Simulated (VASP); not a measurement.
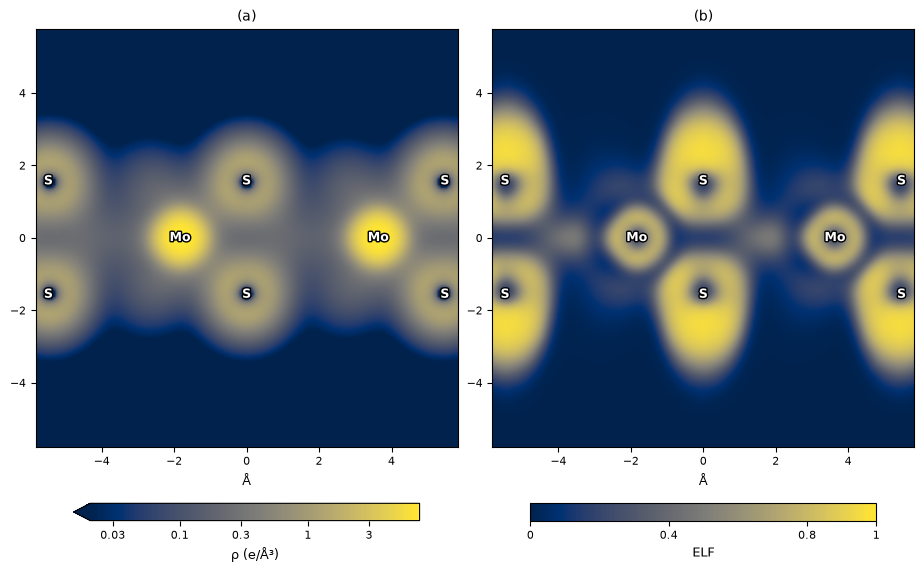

Figure 1: MoS2. (a) valence electron density; (b) electron localisation function on the (110) plane of the calculation cell, a cut from vacuum to vacuum.

Not relaxed (largest force 0.4 eV/Å).

Level of theory: Kohn-Sham DFT of a periodic cell, HSE06, VASP PAW PBE potentials, recommended (VASP 6.6.1).

In a PAW calculation such maps are meaningful between the atoms, not at the nuclei.

Q: Read the bonding off the picture.

A:
- The plane passes through S and Mo nuclei.
- Mo–S (2.40 Å): ρ is about 0.62 e/Å³ halfway; the ELF peaks at about 0.85 in the valence shell of S, 0.8 Å from its nucleus, and is about 0.50 at the midpoint.
- The density dies away to nearly zero in the vacuum.
- The features right at Mo lie inside the PAW spheres, where the map follows smoothed inner orbitals and isn't to be read closely.

Time and hardware: the VASP run behind this took 14 min of wall time on one MPI rank of AMD EPYC 9R45 (Zen 5). Launch command: `mpirun -np 1 vasp_std > vasp.out`. The host was shared with other jobs, which can slow a run.
